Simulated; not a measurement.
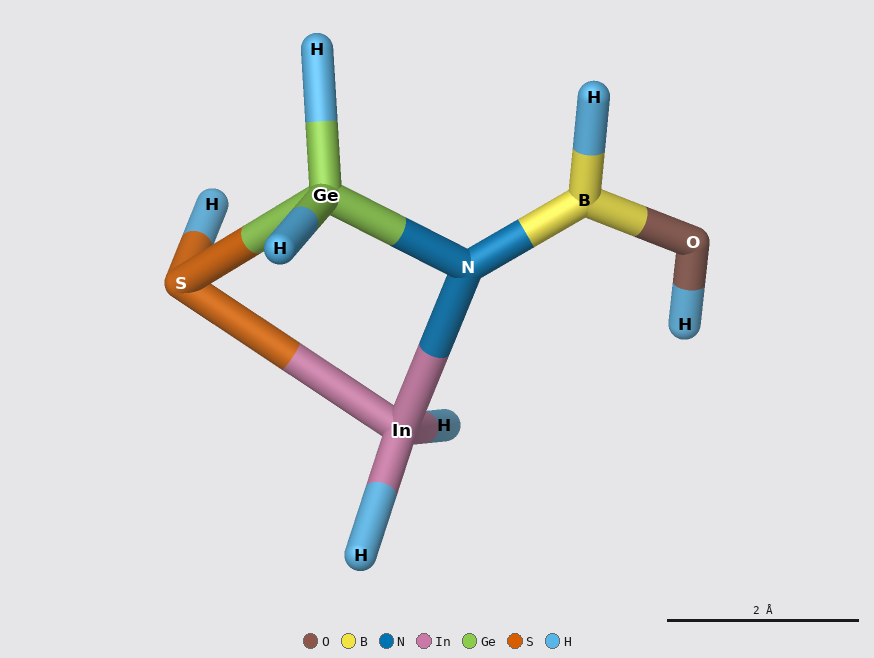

The picture shows the input geometry.

Input:

```yaml
crystal:
  periodic: [false, false, false]
  atoms:
    - {symbol: O, position_ang: [0.853499, -1.526436, 2.225617]}
    - {symbol: B, position_ang: [0.379481, -1.534965, 0.939158]}
    - {symbol: N, position_ang: [0.348830, -0.408434, 0.092915]}
    - {symbol: In, position_ang: [0.619335, 1.682518, 0.458478]}
    - {symbol: Ge, position_ang: [-0.440425, -0.501589, -1.530614]}
    - {symbol: S, position_ang: [-1.288939, 1.639945, -1.588459]}
    - {symbol: H, position_ang: [1.161552, -0.666556, 2.523715]}
    - {symbol: H, position_ang: [-0.027930, -2.607428, 0.564747]}
    - {symbol: H, position_ang: [-0.151675, 2.201876, 1.899890]}
    - {symbol: H, position_ang: [1.924318, 2.357663, -0.425097]}
    - {symbol: H, position_ang: [-1.591239, -1.505514, -1.680890]}
    - {symbol: H, position_ang: [0.503868, -0.493142, -2.743726]}
    - {symbol: H, position_ang: [-2.290654, 1.362051, -0.735723]}
basis:
  gaussian: {orbitals: def2-SVP}
hamiltonian: {xc: {name: PBE}, dispersion: d3bj}
md: {timestep: 0.5 fs, n_steps: 50, ensemble: nvt_nose_hoover, temperature: 1500, initial_velocities: maxwell_boltzmann, seed: 245}
```

It was started with:

```sh
dft run in.yaml --threads 2 --pin off --events-out ev --progress --plain --max-ram 32768MiB --backend cpu
```

Result (its end):

```
mean field -76824.40302584 eV, -2823.2447377490 hartree, gradient 1.4e-5 eV, S^2 0.000000; 1 other end points of the search recorded, 0 dependent functions left out
the calculation of the forces begins
reference -76824.40308168 eV, -2823.2447398009 hartree; 48, 48 occupied and 105, 105 virtual orbitals, 1747 factors
md step    50: t =    25.00 fs  T =   867.2 K  F+E_penalty+E_count = -76824.76891747 eV  E_kin = 1.233084 eV  conserved = -76823.56573843 eV  (30 SCF iters, 3 dispersion substeps)
Total energy: -76824.76897331 eV, -2823.2581860704 hartree
Atom 0 at     0.867742    -1.732765     2.281870 Å, force     0.621732     0.663229     1.043560 eV/Å
Atom 1 at     0.465676    -1.622300     1.005240 Å, force    -0.526906     2.821499    -0.793584 eV/Å
Atom 2 at     0.160288    -0.425867     0.229122 Å, force     0.379817    -0.599225     0.882308 eV/Å
Atom 3 at     0.625731     1.693186     0.413474 Å, force    -0.732910    -0.187098     0.640674 eV/Å
Atom 4 at    -0.417741    -0.451938    -1.508860 Å, force     1.281379    -1.245256    -0.597105 eV/Å
Atom 5 at    -1.337981     1.629662    -1.573924 Å, force     0.308776     0.537503    -1.190630 eV/Å
Atom 6 at     1.096713    -0.843105     2.576256 Å, force     0.138489     0.615190     0.815664 eV/Å
Atom 7 at     0.373790    -2.649558     0.625139 Å, force    -0.721613    -3.297800    -2.044653 eV/Å
Atom 8 at    -0.403845     2.722065     1.264891 Å, force    -0.392599     0.267582     0.652481 eV/Å
Atom 9 at     2.159694     2.128200    -0.024621 Å, force     1.030193     0.156420    -0.525225 eV/Å
Atom 10 at    -1.411355    -1.556331    -1.950715 Å, force    -0.187430     0.046983     0.105188 eV/Å
Atom 11 at     0.891518    -0.545565    -2.534632 Å, force    -1.170955     0.464836     0.597362 eV/Å
Atom 12 at    -2.511909     1.381247    -0.951104 Å, force    -0.027974    -0.243863     0.413959 eV/Å
Dipole moment:    -0.269114     0.316644    -0.241849 e Å
```

The calculation finished and met its thresholds.

Timing: the run behind this (13 atoms in its input) took 3.5 min of wall time on 2 threads of AMD EPYC 7R13. The host was shared, and the program was a development build.
